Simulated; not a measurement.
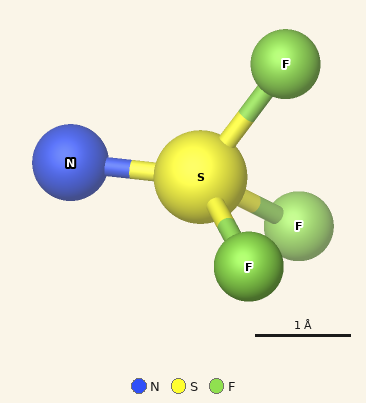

**Figure 1.** The structure as given in the input (ball-and-stick view, seen at a tilt). Bond lengths as drawn: F–S 1.55 Å and N–S 1.41 Å.

## Single-point calculation of NSF$_{3}$

The run: single-point calculation of NSF$_{3}$, multiplicity 3. Method and program: CAM-B3LYP/def2-SVPD, UKS.

The run did not end well. The geometry is that of the parent species in another charge or spin state. The geometry comes from this level: PBE0-D4/def2-TZVP.

Input:
```yaml
crystal:
  periodic: [false, false, false]
  atoms:
    - {symbol: "N", position_ang: [-0.349630, -0.004150, 1.591380]}
    - {symbol: S, position_ang: [-0.047340, -0.000560, 0.215490]}
    - {symbol: F, position_ang: [1.023370, -0.939300, -0.408980]}
    - {symbol: F, position_ang: [-1.108620, -0.317610, -0.875740]}
    - {symbol: F, position_ang: [0.482210, 1.261610, -0.522150]}
basis:
  gaussian:
    orbitals: def2-SVPD
magnetization:
  spin_polarized: true
  initial_magnetization: 2
hamiltonian:
  xc: {name: CAM-B3LYP}
accuracy: high
output: {orbitals: {seedname: orbitals}}
```

Machine: 1 thread of Arm Neoverse V2, 24 GiB of memory available, shared host.

Launched with:
```bash
dft run in.yaml --threads 1 --pin off --max-ram 3480MiB --events-out events.jsonl --progress --plain --runs-dir runs
```

Output:
```
Functional definition: CAM-B3LYP
  name "CAM-B3LYP"
  parameter alpha = 0.19
  parameter beta = 0.46
  parameter omega = 0.33/bohr
  parameter ac = 0.81
  exchange = (1 - alpha - beta)*b88_x + beta*b88_x_sr(omega) + alpha*exact_x + beta*exact_x_lr(omega)
  correlation = (1 - ac)*vwn5_c + ac*lyp_c
2313 factors; integrals over basis functions are off by at most 2.8e-9 eV
501 factors; integrals over basis functions are off by at most 1.5e-9 eV
mean field evaluation 1: about -20447.5792 eV, gradient 4.0e1 eV
mean field evaluation 2: about -20445.0888 eV, gradient 5.0e1 eV
mean field evaluation 4: about -20453.1019 eV, gradient 6.9e-1 eV
mean field evaluation 8: about -20453.3619 eV, gradient 4.5e-2 eV
mean field evaluation 16: about -20453.3619 eV, gradient 7.6e-4 eV
mean field evaluation 32: about -20453.3618 eV, gradient 1.6e-1 eV
mean field evaluation 64: about -20453.3620 eV, gradient 7.7e-4 eV
```

What the run reported:

```tsv
quantity	value
outcome	stopped at the time limit
wall time	5.6 min
peak memory	0.76 GiB
```

What went wrong:

The run was cut off by its time limit, so the output is incomplete.
